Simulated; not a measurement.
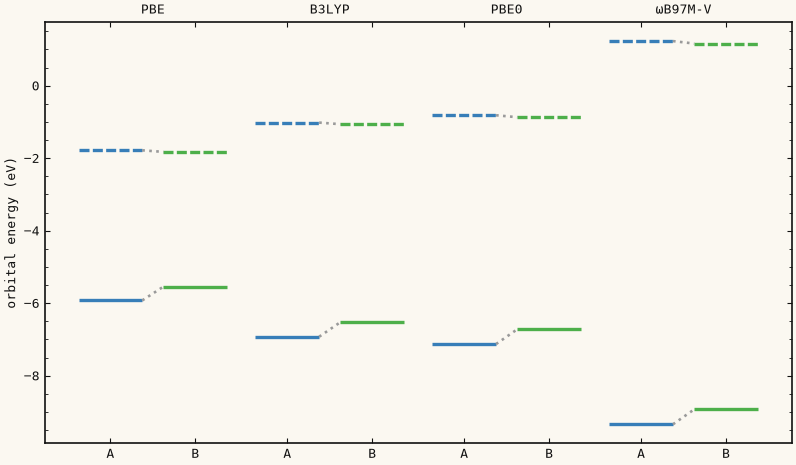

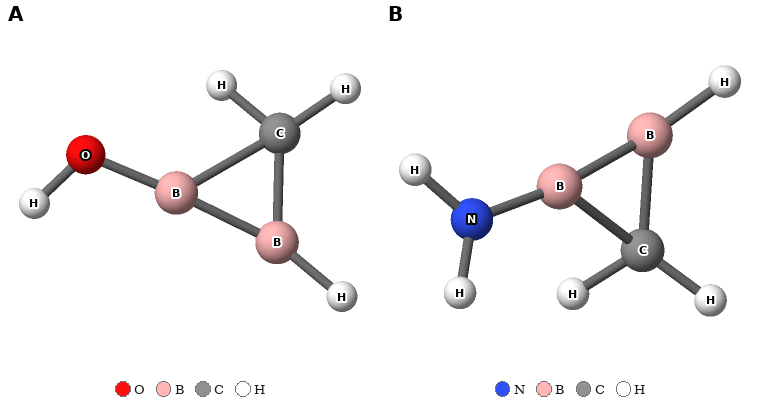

One change: A, CH₄B₂O (SMILES OB1BC1), becomes B, CH₅B₂N (SMILES NB1BC1). OH on B is replaced by NH₂. HOMO (solid) and LUMO (dashed) computed in def2-TZVPP at PBE0-D4/def2-TZVP geometries, both minima by their frequencies, gas phase. Empty levels above zero depend strongly on the basis.

What does the change do to HOMO and LUMO?

PBE: the HOMO rises by 0.38 eV, the LUMO falls by 0.04 eV, and the separation goes from 4.14 to 3.72 eV. B3LYP: the HOMO rises by 0.40 eV, the LUMO falls by 0.04 eV, and the separation goes from 5.91 to 5.46 eV. PBE0: the HOMO rises by 0.41 eV, the LUMO falls by 0.05 eV, and the separation goes from 6.31 to 5.85 eV. ωB97M-V: the HOMO rises by 0.41 eV, the LUMO falls by 0.07 eV, and the separation goes from 10.57 to 10.09 eV.

Do the functionals agree on the effect?

They agree on the direction for both levels; the HOMO shift lies between 0.38 and 0.41 eV and the LUMO shift between −0.07 and −0.04 eV, while the separations themselves differ by up to 6.4 eV between functionals.
